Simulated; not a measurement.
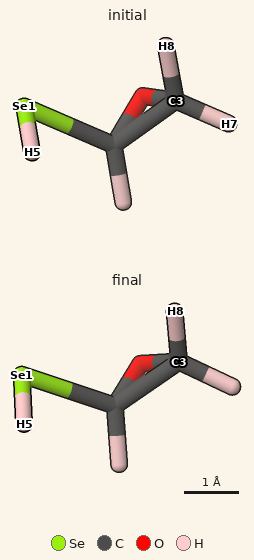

The structure of C₂H₄OSe (coarse preliminary run) before (top) and after (bottom) a relaxation, at one scale.

A stick model, seen at a tilt.

The start comes from a force field.

All numbers below come from an electronic-structure code, RKS PBE-D4/def2-SVP.

The input:
```yaml
crystal:
  periodic: [false, false, false]
  atoms:
    - {symbol: Se, position_ang: [-0.081600, 0.707000, 1.819900]}
    - {symbol: C, position_ang: [-0.470200, 0.346100, -0.066900]}
    - {symbol: C, position_ang: [0.578800, -0.390500, -0.765600]}
    - {symbol: O, position_ang: [0.534500, 1.011500, -0.903600]}
    - {symbol: H, position_ang: [-0.892900, -0.518500, 2.214000]}
    - {symbol: H, position_ang: [-1.483000, 0.335900, -0.512500]}
    - {symbol: H, position_ang: [0.350100, -0.927400, -1.674900]}
    - {symbol: H, position_ang: [1.556400, -0.621100, -0.166400]}
basis:
  gaussian: {orbitals: def2-SVP}
hamiltonian: {xc: pbe, dispersion: d4}
relax: {f_tol: 0.03, max_steps: 200}
```

Q: Summarise the run.

A: Over 6 geometry steps the energy falls by 0.335 eV. Largest force component: 2.6 eV/Å at the start, 0.012 eV/Å at the end. The atom that moves furthest after the best rigid fit is H5 (0.20 Å). Largest moves by element: H 0.20 Å, C 0.11 Å, Se 0.08 Å, O 0.08 Å. Near-neighbour distances that change, for instance: C3–H8 1.170 → 1.106 Å, C2–O4 1.467 → 1.409 Å, Se1–H5 1.522 → 1.487 Å, C3–O4 1.409 → 1.437 Å. Bond angles that change, for instance: Se1–C2–H6 124.8° → 113.5°, O4–C3–H8 105.8° → 115.8°, Se1–C2–C3 114.3° → 121.3°. The run took of the order of 40 core-seconds on a shared host.
